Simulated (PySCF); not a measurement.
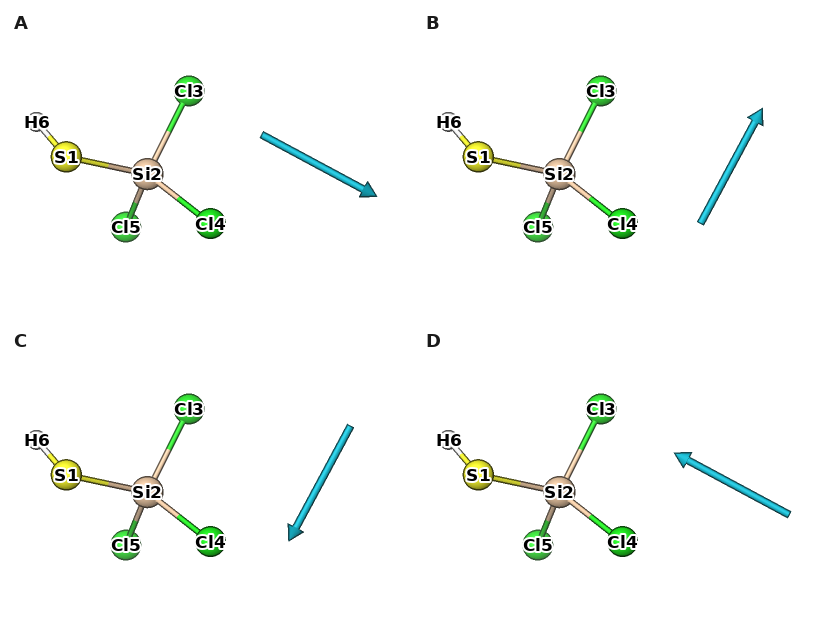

The same molecule four times, each with an arrow. Computed geometry: PBE0-D3(BJ)/def2-SVP optimisation. No frequency run is at hand to confirm it as a minimum. Properties computed with WP04/pcSseg-2, gas phase (PySCF 2.14.0).

Question: Which arrow points along the dipole moment, from the negative to the positive end?

Answer: D. The dipole moment is 1.27 D; it points from the side of Cl4 to the side of H6 (the outermost atoms at the two ends).

Cost: the WP04/pcSseg-2 NMR shielding run behind this (6 atoms in its input) took 22 s of wall time on one thread (processor not recorded).
